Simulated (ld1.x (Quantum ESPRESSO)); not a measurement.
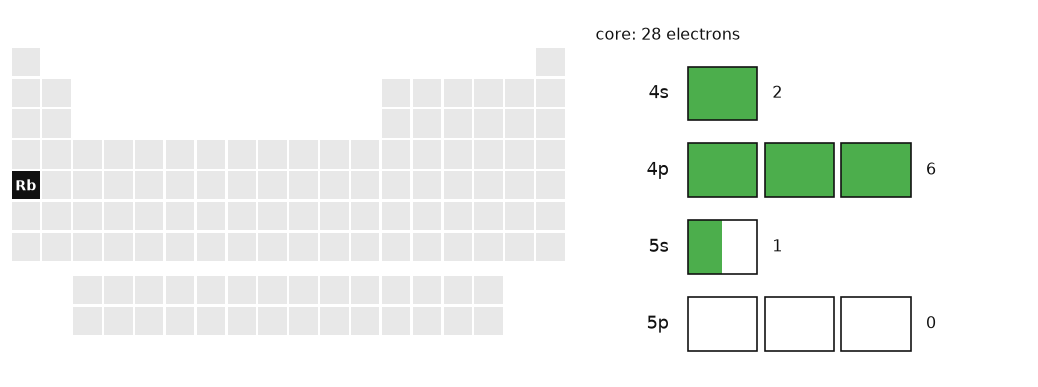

Left, the place of rubidium in the periodic table; right, the valence shells of the reference configuration: a box for each of the 2l + 1 orbitals, shaded by the share of the shell that is filled, with the electron count at the right.

Rb: pseudopotential generation (part 1 of 2)

Rubidium (Rb, Z = 37), core [Ar] 3d10, reference valence 4s2 4p6 5s1 5p0, valence charge 9. Computed at this level: RRKJ potential, PBE, fully relativistic, made with ld1.x (Quantum ESPRESSO) 7.5.

**The input**
```
 &input
   title='Rb', zed=37., rel=2, dft='PBE', iswitch=3,
   config='[Kr] 4d-2 5s1 5p0', rel_dist='average',
   nld=5, rlderiv=4.25, eminld=-4.0, emaxld=5.0, deld=0.02
 /
 &inputp
   pseudotype=2, tm=.false., rho0=0.005, lloc=2,
   nlcc=.false.,
   file_pseudopw='Rb.UPF', file_wfcaegen='ae.wfc', file_wfcncgen='nc.wfc', file_beta='beta', file_chi='chi'
 /
3
4S  1  0   2.00   0.00  1.90  1.90  0.0
4P  2  1   6.00   0.00  2.45  2.45  0.0
4D  3  2  -2.00   0.30  3.90  3.90  0.0
 &test
   configts(1)='4s2 4p6 5s1 5p0'
 /
```

**Input of the test run**
```
 &input
   title='Rb', zed=37., rel=2, dft='PBE', iswitch=2,
   config='[Kr] 4d-2 5s1 5p0', rel_dist='average'
 /
 &test
   file_pseudo='Rb.UPF', nconf=6,
   configts(1)='4s2 4p6 5s1 5p0',
   configts(2)='4s2 4p6 5s0 5p0',
   configts(3)='4s2 4p6 5s0.5 5p0',
   configts(4)='4s2 4p6 5s0 5p1',
   configts(5)='4s2 4p5 5s1 5p0',
   configts(6)='4s1 4p6 5s1 5p0'
 /
```

Command:
```bash
ld1.x < Rb.in > Rb.out
```

**The program's output**
```
     Program LD1 v.7.5
     --------------------------- All-electron run ----------------------------

     Rb
     dirac relativistic calculation

     atomic number is 37.00
     dft =PBE   lsd =0 sic =0 latt =0  beta=0.20 tr2=1.0E-14
     Exchange-correlation= PBE
                           (   1   4   3   4   0   0   0)
     mesh =1219 r(mesh) = 100.89517 a.u. xmin = -7.00 dx = 0.01250
     1 Ry =  13.60569312 eV, c = 137.03599908

     n l j   nl                  e(Ry)          e(Ha)          e(eV)
     Spin orbit split results
     1 0 0.5 1S 1( 2.00)     -1104.5396      -552.2698    -15028.0264
     2 0 0.5 2S 1( 2.00)      -147.5230       -73.7615     -2007.1531
     2 1 0.5 2P 1( 2.00)      -133.7981       -66.8990     -1820.4154
     2 1 1.5 2P 1( 4.00)      -129.3305       -64.6653     -1759.6314
     3 0 0.5 3S 1( 2.00)       -21.8922       -10.9461      -297.8587
     3 1 0.5 3P 1( 2.00)       -16.9756        -8.4878      -230.9653
     3 1 1.5 3P 1( 4.00)       -16.3046        -8.1523      -221.8351
     4 0 0.5 4S 1( 2.00)        -2.3432        -1.1716       -31.8807
     4 1 0.5 4P 1( 2.00)        -1.2168        -0.6084       -16.5559
     4 1 1.5 4P 1( 4.00)        -1.1523        -0.5761       -15.6773
     3 2 1.5 3D 1( 4.00)        -7.7052        -3.8526      -104.8342
     3 2 2.5 3D 1( 6.00)        -7.5913        -3.7956      -103.2843
     5 0 0.5 5S 1( 1.00)        -0.1640        -0.0820        -2.2313
     5 1 0.5 5P 1( 0.00)        -0.0565        -0.0282        -0.7687
     5 1 1.5 5P 1( 0.00)        -0.0543        -0.0272        -0.7393
     Averaged results
     1 0     1S 1( 2.00)     -1104.5396      -552.2698    -15028.0264
     2 0     2S 1( 2.00)      -147.5230       -73.7615     -2007.1531
     2 1     2P 1( 6.00)      -130.8197       -65.4099     -1779.8927
     3 0     3S 1( 2.00)       -21.8922       -10.9461      -297.8587
     3 1     3P 1( 6.00)       -16.5283        -8.2641      -224.8785
     4 0     4S 1( 2.00)        -2.3432        -1.1716       -31.8807
     4 1     4P 1( 6.00)        -1.1738        -0.5869       -15.9702
     3 2     3D 1(10.00)        -7.6368        -3.8184      -103.9043
     5 0     5S 1( 1.00)        -0.1640        -0.0820        -2.2313
     5 1     5P 1( 0.00)        -0.0551        -0.0275        -0.7491

     final scf error:  3.8E-15 reached in  35 iterations

     Etot =   -5962.910185 Ry,   -2981.455092 Ha,  -81129.526094 eV

     Ekin =    6132.790262 Ry,    3066.395131 Ha,   83440.862293 eV
     Encl =  -14397.644996 Ry,   -7198.822498 Ha, -195889.939512 eV
     Eh   =    2503.552730 Ry,    1251.776365 Ha,   34062.570166 eV
     Exc  =    -201.608181 Ry,    -100.804090 Ha,   -2743.019042 eV

     normalization and overlap integrals

     s(1S/1S) =  1.000000  <r> =   0.0403  <r2> =    0.0022  r(max) =   0.0264
     s(2S/2S) =  1.000000  <r> =   0.1776  <r2> =    0.0372  r(max) =   0.1498
     s(2P/2P) =  1.000000  <r> =   0.1523  <r2> =    0.0285  r(max) =   0.1181
     s(2P/2P) =  1.000000  <r> =   0.1563  <r2> =    0.0299  r(max) =   0.1211
     s(3S/3S) =  1.000000  <r> =   0.5104  <r2> =    0.2994  r(max) =   0.4500
     s(3P/3P) =  1.000000  <r> =   0.5116  <r2> =    0.3062  r(max) =   0.4389
     s(3P/3P) =  1.000000  <r> =   0.5221  <r2> =    0.3186  r(max) =   0.4500
     s(4S/4S) =  1.000000  <r> =   1.4557  <r2> =    2.4181  r(max) =   1.2543
     s(4P/4P) =  1.000000  <r> =   1.7007  <r2> =    3.3609  r(max) =   1.4037
     s(4P/4P) =  1.000000  <r> =   1.7396  <r2> =    3.5186  r(max) =   1.4392
     s(3D/3D) =  1.000000  <r> =   0.5231  <r2> =    0.3355  r(max) =   0.3922
     s(3D/3D) =  1.000000  <r> =   0.5269  <r2> =    0.3402  r(max) =   0.3922
     s(5S/5S) =  1.000000  <r> =   5.2468  <r2> =   31.6833  r(max) =   4.3780
     s(5P/5P) =  1.000000  <r> =   7.5191  <r2> =   65.4565  r(max) =   6.1354
     s(5P/5P) =  1.000000  <r> =   7.6460  <r2> =   67.6393  r(max) =   6.2126

     ------------------------ End of All-electron run ------------------------

     --------------------- Generating NC pseudopotential ---------------------

      Generating local pot.: lloc=2, j= 1.50, matching radius rcloc =   3.9000

      Generating local pot.: lloc=2, j= 2.50, matching radius rcloc =   3.9000

     Fully relativistic calculation: |psi|^2

     Wfc 4S LC norm =  0.99984508 SC norm =  0.00015492 missing  0.00000000

     Wfc 4P LC norm =  0.99988478 SC norm =  0.00011520 missing  0.00000001

     Wfc 4P LC norm =  0.99988934 SC norm =  0.00011060 missing  0.00000005

      Wfc   4S  rcut= 1.895  Estimated cut-off energy=       14.27 Ry
      Using 4 Bessel functions for this wfc, rho(0) = 0.005
      This function has    0 nodes for 0 < r <    1.895

      Wfc   4P  rcut= 2.433  Estimated cut-off energy=       30.68 Ry
      This function has    0 nodes for 0 < r <    2.433

      Wfc   4P  rcut= 2.433  Estimated cut-off energy=       30.62 Ry
      This function has    0 nodes for 0 < r <    2.433

     ------------------- End of pseudopotential generation -------------------

     --------------------------- All-electron run ----------------------------

     Rb
     dirac relativistic calculation

     atomic number is 37.00
     dft =PBE   lsd =0 sic =0 latt =0  beta=0.20 tr2=1.0E-14
     Exchange-correlation= PBE
                           (   1   4   3   4   0   0   0)
     mesh =1219 r(mesh) = 100.89517 a.u. xmin = -7.00 dx = 0.01250
     1 Ry =  13.60569312 eV, c = 137.03599908

     n l j   nl                  e(Ry)          e(Ha)          e(eV)
     Spin orbit split results
     1 0 0.5 1S 1( 2.00)     -1104.5396      -552.2698    -15028.0264
     2 0 0.5 2S 1( 2.00)      -147.5230       -73.7615     -2007.1531
     2 1 0.5 2P 1( 2.00)      -133.7981       -66.8990     -1820.4154
     2 1 1.5 2P 1( 4.00)      -129.3305       -64.6653     -1759.6314
     3 0 0.5 3S 1( 2.00)       -21.8922       -10.9461      -297.8587
     3 1 0.5 3P 1( 2.00)       -16.9756        -8.4878      -230.9653
     3 1 1.5 3P 1( 4.00)       -16.3046        -8.1523      -221.8351
     4 0 0.5 4S 1( 2.00)        -2.3432        -1.1716       -31.8807
     4 1 0.5 4P 1( 2.00)        -1.2168        -0.6084       -16.5559
     4 1 1.5 4P 1( 4.00)        -1.1523        -0.5761       -15.6773
     3 2 1.5 3D 1( 4.00)        -7.7052        -3.8526      -104.8342
     3 2 2.5 3D 1( 6.00)        -7.5913        -3.7956      -103.2843
     5 0 0.5 5S 1( 1.00)        -0.1640        -0.0820        -2.2313
     5 1 0.5 5P 1( 0.00)        -0.0565        -0.0282        -0.7687
     5 1 1.5 5P 1( 0.00)        -0.0543        -0.0272        -0.7393
     Averaged results
     1 0     1S 1( 2.00)     -1104.5396      -552.2698    -15028.0264
     2 0     2S 1( 2.00)      -147.5230       -73.7615     -2007.1531
     2 1     2P 1( 6.00)      -130.8197       -65.4099     -1779.8927
     3 0     3S 1( 2.00)       -21.8922       -10.9461      -297.8587
     3 1     3P 1( 6.00)       -16.5283        -8.2641      -224.8785
     4 0     4S 1( 2.00)        -2.3432        -1.1716       -31.8807
     4 1     4P 1( 6.00)        -1.1738        -0.5869       -15.9702
     3 2     3D 1(10.00)        -7.6368        -3.8184      -103.9043
     5 0     5S 1( 1.00)        -0.1640        -0.0820        -2.2313
     5 1     5P 1( 0.00)        -0.0551        -0.0275        -0.7491

     final scf error:  3.8E-15 reached in  35 iterations

     Etot =   -5962.910185 Ry,   -2981.455092 Ha,  -81129.526094 eV

     Ekin =    6132.790262 Ry,    3066.395131 Ha,   83440.862293 eV
     Encl =  -14397.644996 Ry,   -7198.822498 Ha, -195889.939512 eV
     Eh   =    2503.552730 Ry,    1251.776365 Ha,   34062.570166 eV
     Exc  =    -201.608181 Ry,    -100.804090 Ha,   -2743.019042 eV

     normalization and overlap integrals

     s(1S/1S) =  1.000000  <r> =   0.0403  <r2> =    0.0022  r(max) =   0.0264
     s(2S/2S) =  1.000000  <r> =   0.1776  <r2> =    0.0372  r(max) =   0.1498
     s(2P/2P) =  1.000000  <r> =   0.1523  <r2> =    0.0285  r(max) =   0.1181
     s(2P/2P) =  1.000000  <r> =   0.1563  <r2> =    0.0299  r(max) =   0.1211
     s(3S/3S) =  1.000000  <r> =   0.5104  <r2> =    0.2994  r(max) =   0.4500
     s(3P/3P) =  1.000000  <r> =   0.5116  <r2> =    0.3062  r(max) =   0.4389
     s(3P/3P) =  1.000000  <r> =   0.5221  <r2> =    0.3186  r(max) =   0.4500
     s(4S/4S) =  1.000000  <r> =   1.4557  <r2> =    2.4181  r(max) =   1.2543
     s(4P/4P) =  1.000000  <r> =   1.7007  <r2> =    3.3609  r(max) =   1.4037
     s(4P/4P) =  1.000000  <r> =   1.7396  <r2> =    3.5186  r(max) =   1.4392
     s(3D/3D) =  1.000000  <r> =   0.5231  <r2> =    0.3355  r(max) =   0.3922
     s(3D/3D) =  1.000000  <r> =   0.5269  <r2> =    0.3402  r(max) =   0.3922
     s(5S/5S) =  1.000000  <r> =   5.2468  <r2> =   31.6833  r(max) =   4.3780
     s(5P/5P) =  1.000000  <r> =   7.5191  <r2> =   65.4565  r(max) =   6.1354
     s(5P/5P) =  1.000000  <r> =   7.6460  <r2> =   67.6393  r(max) =   6.2126

     ------------------------ End of All-electron run ------------------------

     Computing logarithmic derivative in   4.24334

       Warning: n=1, l=0 expected 0 nodes, found 1
       Setting wfc to zero for this iteration
       (This warning will only be printed once per wavefunction)

       Warning: n=2, l=1 expected 0 nodes, found 1
       Setting wfc to zero for this iteration
       (This warning will only be printed once per wavefunction)

       Warning: n=2, l=0 expected 1 nodes, found 2
       Setting wfc to zero for this iteration
       (This warning will only be printed once per wavefunction)

     Computing logarithmic derivative in   4.24334
     Computing the partial wave expansion
     R is outside the sphere for l=    0 j= 0.50
     R is outside the sphere for l=    1 j= 0.50
     R is outside the sphere for l=    1 j= 1.50
       no projector for channel:   2
       no projector for channel:   2

     ---------------------- Testing the pseudopotential ----------------------

     Rb
     dirac relativistic calculation

     atomic number is 37.00   valence charge is  9.00
     dft =PBE   lsd =0 sic =0 latt =0  beta=0.20 tr2=1.0E-14
     mesh =1219 r(mesh) = 100.89517 xmin = -7.00 dx = 0.01250

     n l  j  nl             e AE (Ry)       e PS (Ry)    De AE-PS (Ry)
     1 0 0.5 4S   1( 2.00)       -2.34319       -2.34319       -0.00000
     2 1 0.5 4P   1( 2.00)       -1.21684       -1.21684       -0.00000
     2 1 1.5 4P   1( 4.00)       -1.15226       -1.15226       -0.00000
     2 0 0.5 5S   1( 1.00)       -0.16400       -0.16204       -0.00195
     3 1 0.5 5P   1( 0.00)       -0.05650       -0.05544       -0.00105
     3 1 1.5 5P   1( 0.00)       -0.05434       -0.05336       -0.00098

     eps = 2.2E-15  iter = 34

     Etot =   -5962.910185 Ry,   -2981.455092 Ha,  -81129.526094 eV
     Etotps =   -48.333773 Ry,     -24.166886 Ha,    -657.614480 eV

     Ekin =      14.384878 Ry,       7.192439 Ha,     195.716232 eV
     Encl =     -92.965340 Ry,     -46.482670 Ha,   -1264.857893 eV
     Ehrt =      38.598690 Ry,      19.299345 Ha,     525.161930 eV
     Ecxc =      -7.298864 Ry,      -3.649432 Ha,     -99.306098 eV
     Epseu=      -1.053136 Ry,      -0.526568 Ha,     -14.328651 eV

     ---------------------- End of pseudopotential test ----------------------
```

**Output of the test run (extracts)**
```
     ---------------------- Testing the pseudopotential ----------------------

     Rb
     dirac relativistic calculation

     atomic number is 37.00   valence charge is  9.00
     dft =PBE   lsd =0 sic =0 latt =0  beta=0.20 tr2=1.0E-14
     mesh =1219 r(mesh) = 100.89517 xmin = -7.00 dx = 0.01250

     n l  j  nl             e AE (Ry)       e PS (Ry)    De AE-PS (Ry)
     1 0 0.5 4S   1( 2.00)       -2.34319       -2.34319       -0.00000
     2 1 0.5 4P   1( 2.00)       -1.21684       -1.21684       -0.00000
     2 1 1.5 4P   1( 4.00)       -1.15226       -1.15226       -0.00000
     2 0 0.5 5S   1( 1.00)       -0.16400       -0.16204       -0.00195
     3 1 0.5 5P   1( 0.00)       -0.05650       -0.05544       -0.00105
     3 1 1.5 5P   1( 0.00)       -0.05434       -0.05336       -0.00098

     eps = 4.3E-15  iter = 44

     Etot =   -5962.910185 Ry,   -2981.455092 Ha,  -81129.526094 eV
     Etotps =   -48.333773 Ry,     -24.166886 Ha,    -657.614480 eV

     Ekin =      14.384878 Ry,       7.192439 Ha,     195.716232 eV
     Encl =     -92.965340 Ry,     -46.482670 Ha,   -1264.857893 eV
     Ehrt =      38.598690 Ry,      19.299345 Ha,     525.161930 eV
     Ecxc =      -7.298864 Ry,      -3.649432 Ha,     -99.306098 eV
     Epseu=      -1.053136 Ry,      -0.526568 Ha,     -14.328651 eV

     ---------------------- End of pseudopotential test ----------------------

     ---------------------- Testing the pseudopotential ----------------------

     Rb
     dirac relativistic calculation

     atomic number is 37.00   valence charge is  9.00
     dft =PBE   lsd =0 sic =0 latt =0  beta=0.20 tr2=1.0E-14
     mesh =1219 r(mesh) = 100.89517 xmin = -7.00 dx = 0.01250

     n l  j  nl             e AE (Ry)       e PS (Ry)    De AE-PS (Ry)
     1 0 0.5 4S   1( 2.00)       -2.76483       -2.76541        0.00058
     2 1 0.5 4P   1( 2.00)       -1.63514       -1.63566        0.00052
     2 1 1.5 4P   1( 4.00)       -1.56995       -1.57045        0.00050
     2 0 0.5 5S   1( 0.00)       -0.44447       -0.57199        0.12753  !
     3 1 0.5 5P   1( 0.00)       -0.26836       -0.26599       -0.00237
     3 1 1.5 5P   1( 0.00)       -0.26250       -0.26023       -0.00228

     eps = 1.7E-15  iter = 28

     Etot =   -5962.604883 Ry,   -2981.302441 Ha,  -81125.372250 eV
     Etotps =   -48.030562 Ry,     -24.015281 Ha,    -653.489087 eV
     dEtot_ae =       0.305302 Ry
     dEtot_ps =       0.303211 Ry,   Delta E=       0.002091 Ry

     Ekin =      14.228566 Ry,       7.114283 Ha,     193.589506 eV
     Encl =     -89.164699 Ry,     -44.582349 Ha,   -1213.147531 eV
     Ehrt =      35.045059 Ry,      17.522529 Ha,     476.812312 eV
     Ecxc =      -7.091218 Ry,      -3.545609 Ha,     -96.480933 eV
     Epseu=      -1.048270 Ry,      -0.524135 Ha,     -14.262442 eV

     ---------------------- End of pseudopotential test ----------------------

     ---------------------- Testing the pseudopotential ----------------------

     Rb
     dirac relativistic calculation

     atomic number is 37.00   valence charge is  9.00
     dft =PBE   lsd =0 sic =0 latt =0  beta=0.20 tr2=1.0E-14
     mesh =1219 r(mesh) = 100.89517 xmin = -7.00 dx = 0.01250

     n l  j  nl             e AE (Ry)       e PS (Ry)    De AE-PS (Ry)
     1 0 0.5 4S   1( 2.00)       -2.53882       -2.76541        0.22660  !
     2 1 0.5 4P   1( 2.00)       -1.41135       -1.63566        0.22431  !
     2 1 1.5 4P   1( 4.00)       -1.34657       -1.57045        0.22388  !
     2 0 0.5 5S   1( 0.50)       -0.30289       -0.33616        0.03327  !
     3 1 0.5 5P   1( 0.00)       -0.16760       -0.21788        0.05028  !
     3 1 1.5 5P   1( 0.00)       -0.16409       -0.21332        0.04923  !

     eps = 7.9E-15  iter = 52

     Etot =   -5962.794183 Ry,   -2981.397092 Ha,  -81127.947811 eV
     Etotps =   -48.198644 Ry,     -24.099322 Ha,    -655.775964 eV
     dEtot_ae =       0.116002 Ry
     dEtot_ps =       0.135128 Ry,   Delta E=      -0.019127 Ry

     Ekin =      14.060484 Ry,       7.030242 Ha,     191.302630 eV
     Encl =     -89.164699 Ry,     -44.582349 Ha,   -1213.147531 eV
     Ehrt =      35.045059 Ry,      17.522529 Ha,     476.812312 eV
     Ecxc =      -7.091218 Ry,      -3.545609 Ha,     -96.480933 eV
     Epseu=      -1.048270 Ry,      -0.524135 Ha,     -14.262442 eV

     ---------------------- End of pseudopotential test ----------------------

     ---------------------- Testing the pseudopotential ----------------------

     Rb
     dirac relativistic calculation

     atomic number is 37.00   valence charge is  9.00
     dft =PBE   lsd =0 sic =0 latt =0  beta=0.20 tr2=1.0E-14
     mesh =1219 r(mesh) = 100.89517 xmin = -7.00 dx = 0.01250

     n l  j  nl             e AE (Ry)       e PS (Ry)    De AE-PS (Ry)
     1 0 0.5 4S   1( 2.00)       -2.44904       -2.45090        0.00186
     2 1 0.5 4P   1( 2.00)       -1.32072       -1.32255        0.00182
     2 1 1.5 4P   1( 4.00)       -1.25578       -1.25759        0.00181
     2 0 0.5 5S   1( 0.00)       -0.21396       -0.25393        0.03997  !
     3 1 0.5 5P   1( 0.33)       -0.10046       -0.09961       -0.00085
     3 1 1.5 5P   1( 0.67)       -0.09809       -0.09730       -0.00078

     eps = 9.3E-15  iter = 27

     Etot =   -5962.798498 Ry,   -2981.399249 Ha,  -81128.006512 eV
     Etotps =   -48.222744 Ry,     -24.111372 Ha,    -656.103860 eV
     dEtot_ae =       0.111687 Ry
     dEtot_ps =       0.111029 Ry,   Delta E=       0.000659 Ry

     Ekin =      14.378517 Ry,       7.189258 Ha,     195.629689 eV
     Encl =     -92.002764 Ry,     -46.001382 Ha,   -1251.761370 eV
     Ehrt =      37.686126 Ry,      18.843063 Ha,     512.745860 eV
     Ecxc =      -7.234106 Ry,      -3.617053 Ha,     -98.425025 eV
     Epseu=      -1.050517 Ry,      -0.525259 Ha,     -14.293014 eV

     ---------------------- End of pseudopotential test ----------------------

     ---------------------- Testing the pseudopotential ----------------------

     Rb
     dirac relativistic calculation

     atomic number is 37.00   valence charge is  9.00
     dft =PBE   lsd =0 sic =0 latt =0  beta=0.20 tr2=1.0E-14
     mesh =1219 r(mesh) = 100.89517 xmin = -7.00 dx = 0.01250

     n l  j  nl             e AE (Ry)       e PS (Ry)    De AE-PS (Ry)
     1 0 0.5 4S   1( 2.00)       -3.16994       -3.69701        0.52707  !
     2 1 0.5 4P   1( 1.67)       -2.00355       -2.52598        0.52243  !
     2 1 1.5 4P   1( 3.33)       -1.93263       -2.45412        0.52149  !
     2 0 0.5 5S   1( 1.00)       -0.59318       -0.59318        0.00000
     3 1 0.5 5P   1( 0.00)       -0.39388       -0.51204        0.11816  !
     3 1 1.5 5P   1( 0.00)       -0.38669       -0.50270        0.11601  !

     eps = 9.9E-15  iter = 23

     Etot =   -5961.355640 Ry,   -2980.677820 Ha,  -81108.375437 eV
     Etotps =   -46.594750 Ry,     -23.297375 Ha,    -633.953876 eV
     dEtot_ae =       1.554545 Ry
     dEtot_ps =       1.739022 Ry,   Delta E=      -0.184478 Ry

     Ekin =      12.730712 Ry,       6.365356 Ha,     173.210158 eV
     Encl =     -80.103625 Ry,     -40.051812 Ha,   -1089.865336 eV
     Ehrt =      28.057844 Ry,      14.028922 Ha,     381.746418 eV
     Ecxc =      -6.241610 Ry,      -3.120805 Ha,     -84.921435 eV
     Epseu=      -1.038071 Ry,      -0.519036 Ha,     -14.123681 eV

     ---------------------- End of pseudopotential test ----------------------

     ---------------------- Testing the pseudopotential ----------------------

     Rb
     dirac relativistic calculation

     atomic number is 37.00   valence charge is  9.00
     dft =PBE   lsd =0 sic =0 latt =0  beta=0.20 tr2=1.0E-14
     mesh =1219 r(mesh) = 100.89517 xmin = -7.00 dx = 0.01250

     n l  j  nl             e AE (Ry)       e PS (Ry)    De AE-PS (Ry)
     1 0 0.5 4S   1( 1.00)       -3.22378       -3.74817        0.52439  !
     2 1 0.5 4P   1( 2.00)       -2.04899       -2.57146        0.52246  !
     2 1 1.5 4P   1( 4.00)       -1.97676       -2.49850        0.52175  !
     2 0 0.5 5S   1( 1.00)       -0.59796       -0.59796        0.00000
     3 1 0.5 5P   1( 0.00)       -0.39598       -0.51477        0.11879  !
     3 1 1.5 5P   1( 0.00)       -0.38868       -0.50528        0.11660  !

     eps = 8.0E-15  iter = 43

     Etot =   -5960.137300 Ry,   -2980.068650 Ha,  -81091.799077 eV
     Etotps =   -45.377332 Ry,     -22.688666 Ha,    -617.390054 eV
     dEtot_ae =       2.772885 Ry
     dEtot_ps =       2.956441 Ry,   Delta E=      -0.183556 Ry

     Ekin =      13.669767 Ry,       6.834884 Ha,     185.986658 eV
     Encl =     -79.523903 Ry,     -39.761951 Ha,   -1081.977816 eV
     Ehrt =      27.712155 Ry,      13.856077 Ha,     377.043073 eV
     Ecxc =      -6.159669 Ry,      -3.079835 Ha,     -83.806572 eV
     Epseu=      -1.075682 Ry,      -0.537841 Ha,     -14.635397 eV

     ---------------------- End of pseudopotential test ----------------------
```

(Continued in part 2.) Outcome of the run: generated, with a ghost state; ld1.x warns of wrong node counts.

The run behind this needed 2.8 s of wall time on one thread (processor not recorded).
